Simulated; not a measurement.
# SiH4 (singlet): trial inputs and their diagnosis at distance H1–H2 along a hydrogen transfer = 0.887 Å

2 inputs are run for SiH4 (singlet) as typed; the log has to tell whether the result can be used and what must change.

Computed with an electronic-structure code, Gaussian basis. Level: the settings change from run to run.

11 further runs of the same task are left out: 1 that didn't finish, 10 set aside as unsound or not needed.

## (1) The geometry

The geometry derives from fragments relaxed apart (PBE0/def2-TZVP) and kept rigid, so it is no stationary point. A hydrogen atom is moved between rigid fragments.

5 atoms, charge 0, spin multiplicity 1.

Atoms are counted from 1 here; the program's logs count them from 0.

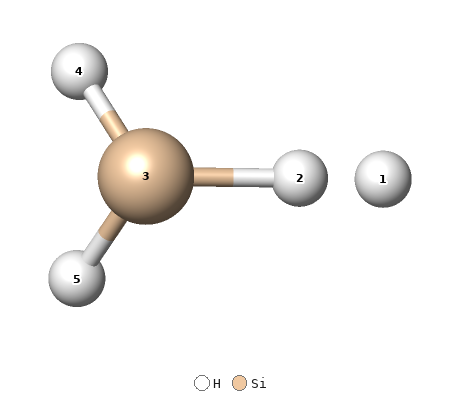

The structure; hydrogen white, silicon light orange; atoms are numbered from 1 in the order of the file.

## (2) Try 1

Contents of in.yaml:

```yaml
crystal:
  periodic: [false, false, false]
  atoms:
    - {symbol: H, position_ang: [-2.424341, 0.054876, 0.000000]}
    - {symbol: H, position_ang: [-1.537341, 0.054876, 0.000000]}
    - {symbol: Si, position_ang: [0.091659, 0.054876, 0.000000]}
    - {symbol: H, position_ang: [0.703839, -0.819409, 1.090012]}
    - {symbol: H, position_ang: [0.703839, -0.819409, -1.090012]}
basis:
  gaussian: {orbitals: aug-cc-pVDZ}
correlation: {method: sc_nevpt2, electrons: outside_noble_gas, active_space: {window: {electrons: 2, orbitals: 2}}}
magnetization: {spin_polarized: true, initial_magnetization: 0}
```

The run is started by

```console
$ dft run in.yaml --threads 1 --pin off --events-out ev --progress --plain --max-ram 2393MiB
```

The log of the run:

```text
Error: invalid value for `correlation.active_space`: it starts from restricted Hartree–Fock orbitals; set hamiltonian.xc: hf without magnetization.spin_polarized
```

It took 0.03 s on 1 thread of Arm Neoverse V1, shared host.

Diagnosis: The run was refused. An active space is asked on unrestricted orbitals. To mend it, drop spin_polarized: true.

## (3) Try 2

Contents of in.yaml:

```yaml
crystal:
  periodic: [false, false, false]
  atoms:
    - {symbol: H, position_ang: [-2.424341, 0.054876, 0.000000]}
    - {symbol: H, position_ang: [-1.537341, 0.054876, 0.000000]}
    - {symbol: Si, position_ang: [0.091659, 0.054876, 0.000000]}
    - {symbol: H, position_ang: [0.703839, -0.819409, 1.090012]}
    - {symbol: H, position_ang: [0.703839, -0.819409, -1.090012]}
basis:
  gaussian: {orbitals: "6-31G*"}
hamiltonian: {xc: pbe}
correlation: {method: fic_mrcisd_q, electrons: all, active_space: {window: {electrons: 2, orbitals: 2}}}
```

Launched as before.

The log of the run:

```text
Error: invalid value for `correlation.active_space`: it starts from restricted Hartree–Fock orbitals; set hamiltonian.xc: hf without magnetization.spin_polarized
```

Wall time 0.03 s (1 thread of Arm Neoverse V1, shared host).

Diagnosis: The run was refused. An active space is asked on a functional's orbitals. Fix: start from Hartree-Fock.

## (4) How the runs ended

```tsv
try	level	ended	cause	time
1	NEVPT2(2,2)/aug-cc-pVDZ	refused	an active space is asked on unrestricted orbitals	0.03 s
2	MRCISD+Q(2,2)/6-31G*	refused	an active space is asked on a functional's orbitals	0.03 s
```

2 refused.
